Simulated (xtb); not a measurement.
## Polarizability calculation, with input and output: Si₂H₄Cl₂O

Si₂H₄Cl₂O, computed with PTB (xtb 6.7.1 later snapshot).

The geometry comes from this level: PBE0-D4/def2-TZVP.

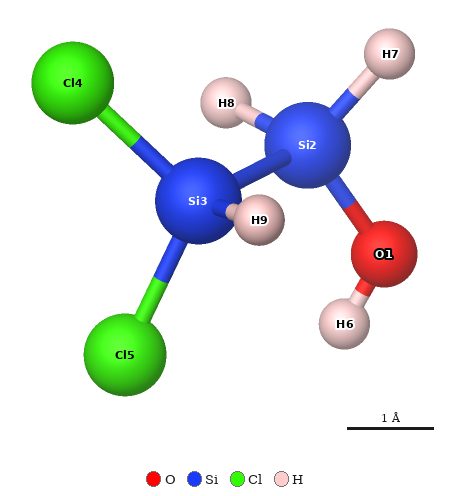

Fig. 1: The structure as given in the input (ball-and-stick view, seen at a tilt; atoms are numbered from 1 in the order of the input). Bond lengths as drawn: Cl–Si 2.05 to 2.06 Å, H–O 0.96 Å, H–Si 1.48 to 1.49 Å, O–Si 1.65 Å and Si–Si 2.35 Å.

**Input file (mol.xyz)**
```
9

O     -0.67430000     0.68800000     1.84690000
Si     0.58760000     0.16890000     0.92320000
Si    -0.10460000    -0.05920000    -1.30680000
Cl     1.26600000    -1.16600000    -2.36000000
Cl    -1.90200000    -1.07220000    -1.23920000
H     -1.49070000     0.18700000     1.79540000
H      1.65500000     1.18870000     1.05430000
H      1.10200000    -1.16220000     1.34780000
H     -0.35030000     1.18050000    -2.07870000
```

Launched with:
```bash
xtb mol.xyz --ptb --chrg 0 --uhf 0 --alpha > xtb.out
```

**The program's output**
```
* xtb version 6.7.1
   ID    Z sym.   atoms
    1    8 O      1
    2   14 Si     2, 3
    3   17 Cl     4, 5
    4    1 H      6-9

           -------------------------------------------------
          |                Calculation Setup                |
           -------------------------------------------------

          program call               : xtb mol.xyz --ptb --chrg 0 --uhf 0 --alpha
          coordinate file            : mol.xyz
          omp threads                :                     1

           -------------------------------------------------
          |                      P T B                      |
           -------------------------------------------------

                              @@@ @

          ...................................................
          :                      SETUP                      :
          :.................................................:
          :  # atomic orbitals                  85          :
          :  # shells                           37          :
          :  # electrons                        32          :
          :  # open shells                       0          :
          :  max. iterations                     2          :
          :  Hamiltonian                       PTB          :
          :  PC potential                    false          :
          :  electronic temp.          300.0000000     K    :
          :  -> integral cutoff          0.2500000E+02      :
          :  verbosity level                     2          :
          ...................................................

          --- Calculation progress: ---
              1st iteration...
              2nd iteration...
          --- Two-step SCF done. ---

           -------------------------------------------------
          |                Property Printout                |
           -------------------------------------------------

    * Orbital Energies and Occupations

         #    Occupation            Energy/Eh            Energy/eV
      -------------------------------------------------------------
         1        2.0000           -1.1470583             -31.2130
       ...           ...                  ...                  ...
         4        2.0000           -0.7899946             -21.4968
         5        2.0000           -0.6926749             -18.8486
         6        2.0000           -0.5867288             -15.9657
         7        2.0000           -0.5381148             -14.6428
         8        2.0000           -0.5258716             -14.3097
         9        2.0000           -0.5126357             -13.9495
        10        2.0000           -0.5066347             -13.7862
        11        2.0000           -0.4721362             -12.8475
        12        2.0000           -0.4484757             -12.2036
        13        2.0000           -0.4439384             -12.0802
        14        2.0000           -0.4211447             -11.4599
        15        2.0000           -0.4007265             -10.9043
        16        2.0000           -0.3575280              -9.7288 (HOMO)
        17                          0.0766746               2.0864 (LUMO)
        18                          0.1129893               3.0746
        19                          0.1315774               3.5804
        20                          0.1502607               4.0888
        21                          0.1594789               4.3396
        22                          0.1733891               4.7182
        23                          0.1844325               5.0187
        24                          0.1998696               5.4387
        25                          0.2445073               6.6534
        26                          0.2459415               6.6924
        27                          0.2484169               6.7598
       ...                                ...                  ...
        85                        181.7971597            4946.9525
      -------------------------------------------------------------
                  HL-Gap            0.4342026 Eh           11.8153 eV
             Fermi-level            0.0000000 Eh            0.0000 eV

    * Atomic partial charges (q)     Shell populations (p)
    ------------------------------------------------------------------------------------
      #  sym   q                     1          2          3          4          5
    ------------------------------------------------------------------------------------
      1  O    -0.31378               1.08820    0.37918    3.46399    1.34967    0.03273
      2  Si    0.46614               0.65799    0.18988    1.77218    0.47907    0.43473
      3  Si    0.38929               0.70470    0.19266    1.69562    0.50063    0.51710
      4  Cl   -0.16400               1.31743    0.51853    4.08364    1.20524    0.03916
      5  Cl   -0.16772               1.31725    0.52025    4.07839    1.21281    0.03903
      6  H     0.03651               0.55343    0.09560    0.31446
      7  H    -0.07216               0.76719    0.24010    0.06486
      8  H    -0.08659               0.77498    0.24412    0.06749
      9  H    -0.08770               0.77128    0.24593    0.07049
    ------------------------------------------------------------------------------------
      total:   0.00000

Wiberg/Mayer (AO) data.
largest (>0.10) Wiberg bond orders for each atom

 ---------------------------------------------------------------------------
     #   Z sym  total        # sym  WBO       # sym  WBO       # sym  WBO
 ---------------------------------------------------------------------------
     1   8      2.131 --     6      1.061     2      0.983
     2  14      3.748 --     1      0.983     7      0.967     8      0.952
                             3      0.832
     3  14      3.637 --     9      0.968     4      0.917     5      0.907
                             2      0.832
     4  17      1.019 --     3      0.917
     5  17      1.014 --     3      0.907
     6   1      1.137 --     1      1.061
     7   1      1.057 --     2      0.967
     8   1      1.054 --     2      0.952
     9   1      1.071 --     3      0.968
 ---------------------------------------------------------------------------

Topologies differ in total number of bonds
Writing topology from bond orders to xtbtopo.mol

 --------------------------------------
    Molecular dipole moment (a.u.)
    X        Y        Z
 --------------------------------------
   -0.1940  -0.0299   0.1359
 --------------------------------------
    Total dipole moment (a.u. / Debye):
    0.2388   0.6069

 --------------------------------------
    Molecular quadrupole tensor: (a.u.)
         X         Y         Z
    X    3.1378
    Y    2.6077   -0.1174
    Z    0.6231  -12.5473   -3.0204

 --------------------------------------
    Numerical polarizability tensor: (a.u.)
         X         Y         Z
    X   73.9060    0.5895   -2.5370
    Y    0.5895   63.3619    2.9679
    Z   -2.5370    2.9679   65.6159
 --------------------------------------
    Total isotropic dipole polarizability (a.u. / Å³):
   67.6279  10.0214

------------------------------------------------------------------------
------------------------------------------------------------------------
 total:
 *  cpu-time:     0 d,  0 h,  0 min,  0.027 sec
 * ratio c/w:     1.000 speedup
 SCF:
 *  cpu-time:     0 d,  0 h,  0 min,  0.025 sec
 * ratio c/w:     1.000 speedup
```

**Standard error**
```
normal termination of xtb
```

**Key numbers**

| quantity | value |
| --- | --- |
| outcome | converged |
| electrons treated | 32 |
| HOMO | −9.73 eV |
| LUMO | 2.09 eV |
| dipole moment | 0.61 D |
| hardware | 1 thread of Arm Neoverse V2, 24 GiB of memory available, shared host |
| peak memory | 0.074 GiB |
